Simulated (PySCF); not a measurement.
## Electronic structure of CH8O4Si3 in real space

Input

```
{"job": {"kind": "nmr", "xc": "PBE0", "basis": "pcSseg-1"}, "charge": 0, "multiplicity": 1}
O      0.126199     0.803555     0.978920
Si    -1.198062     1.756147     0.652317
O     -2.352246     0.781625    -0.040956
Si    -2.388671    -0.841797    -0.399659
O     -0.929332    -1.483593     0.077298
Si     0.473335    -0.768663     0.570100
O      1.510418    -0.806925    -0.703499
C      2.802610    -0.265807    -0.731669
H     -0.820902     2.832130    -0.301056
H     -1.718239     2.322077     1.923436
H     -3.477397    -1.499155     0.367042
H     -2.569332    -1.021014    -1.862838
H      1.032124    -1.461848     1.749512
H      3.458413    -0.719634     0.033496
H      3.246867    -0.465058    -1.718096
H      2.792788     0.826665    -0.572018
```

Command:

```sh
OMP_NUM_THREADS=1 python cluster_run.py task.json out
```

Geometry: PBE0-D3(BJ)/def2-SVP.

All numbers below come from PBE0/pcSseg-1, SCF density, gas phase, non-relativistic in PySCF 2.14.0.

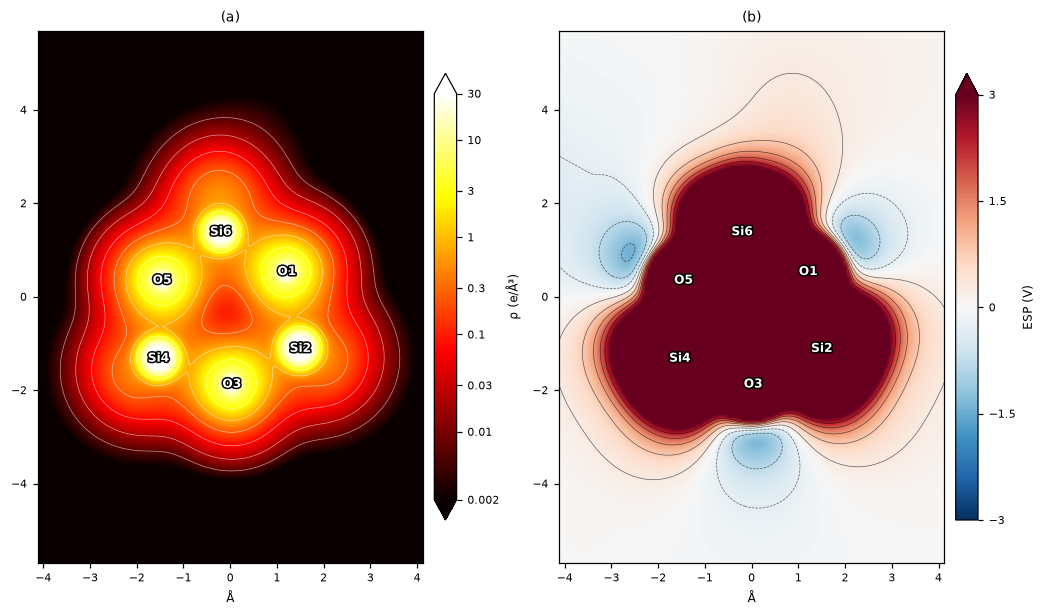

Figure 1. (a) electron density; (b) electrostatic potential on the plane of atoms O1, Si2 and O3.

### Describe what can be read from this map.

The plane passes through O and Si nuclei. Si–O (1.66 Å): ρ at the midpoint is about 1.1 e/Å³. In this plane, outside the dense part of the molecule, the potential is most negative (−1.4 V) near O5.

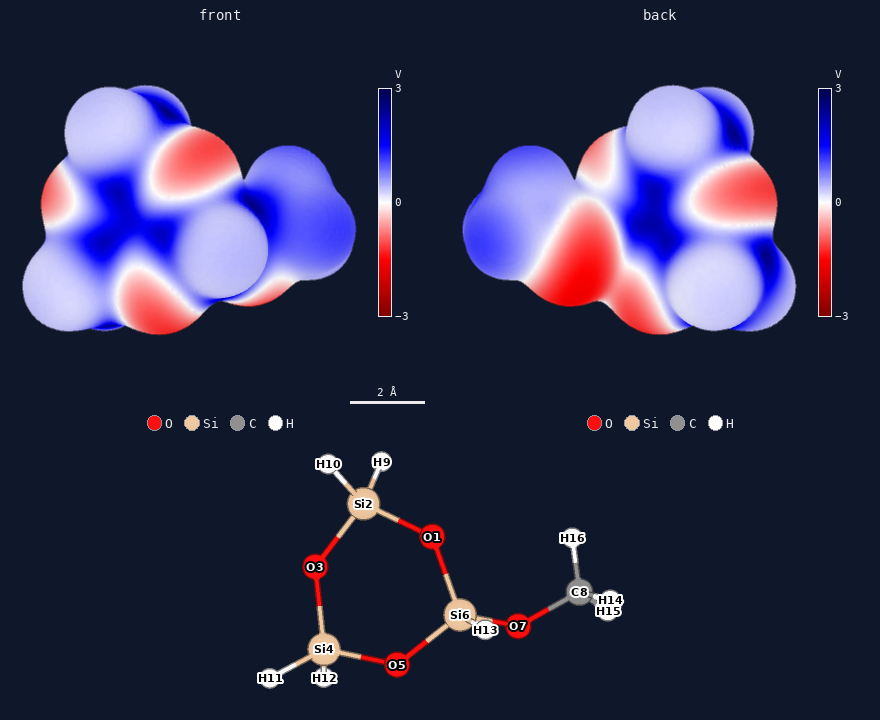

Figure 2. The electrostatic potential painted on the density surface at 0.004 e/bohr³, seen from the front and from behind; red is negative and blue positive. The bare structure is drawn below in the same view.

### Where is the surface potential most negative and most positive?

The most negative region (about −1.6 V) lies over O7, the most positive (about +2.4 V) over Si2, Si4 and Si6. O7 is a likely acceptor of a hydrogen bond.

### How polar is the molecule by this calculation?

Its dipole moment is 1.23 D.

Run time: the PBE0/pcSseg-1 NMR shielding run behind this (16 atoms in its input) took 38 s of wall time on one thread of Arm Neoverse V1, with a peak memory of 1.1 GiB. The host was shared with other jobs.
